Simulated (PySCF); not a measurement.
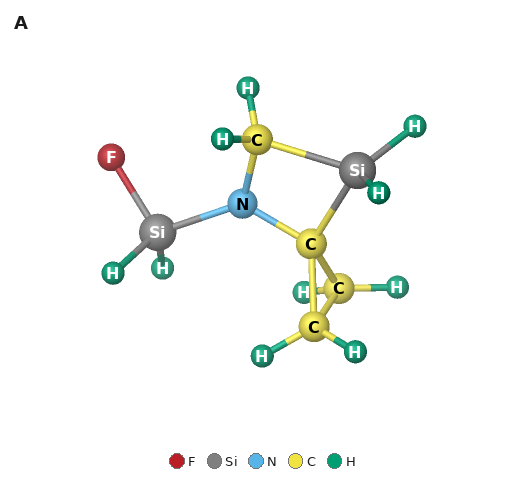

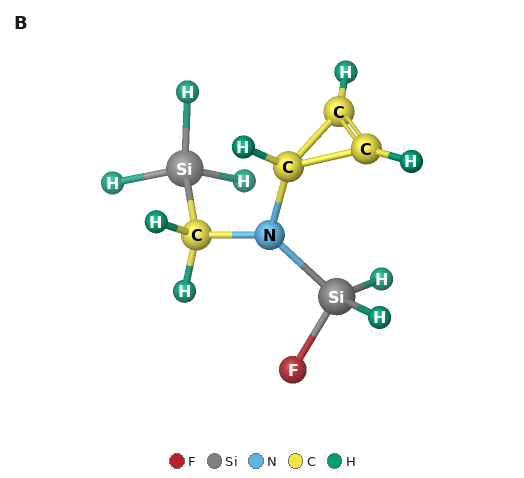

2 stationary structures of one formula. Geometries: GFN2-xTB. Electronic energies: PBE0/pcSseg-1 (PySCF 2.14.0), without zero-point energy. No frequency run is at hand to confirm each as a minimum. Each is one conformer, not always the lowest.

### How are they related?

They are constitutional isomers of C4H10FNSi2: A `F[SiH2]N1C[SiH2]C12CC2`, B `F[SiH2]N(C[SiH3])C1C=C1`.

### Which structure is the most stable?

A is lowest; B lies 1.343 eV above it.

The geometry is semi-empirical. Around Si such bond lengths and angles can be off by a tenth of an ångström or more and by several degrees, and values that hang on the shape move with them.

Cost: of two timed runs behind this (PBE0/pcSseg-1 NMR shielding; inputs of 18 atoms), the shorter needed 36 s of wall time and the longer 48 s, on one thread of Arm Neoverse V1. The hosts were shared with other jobs, which can slow a run.
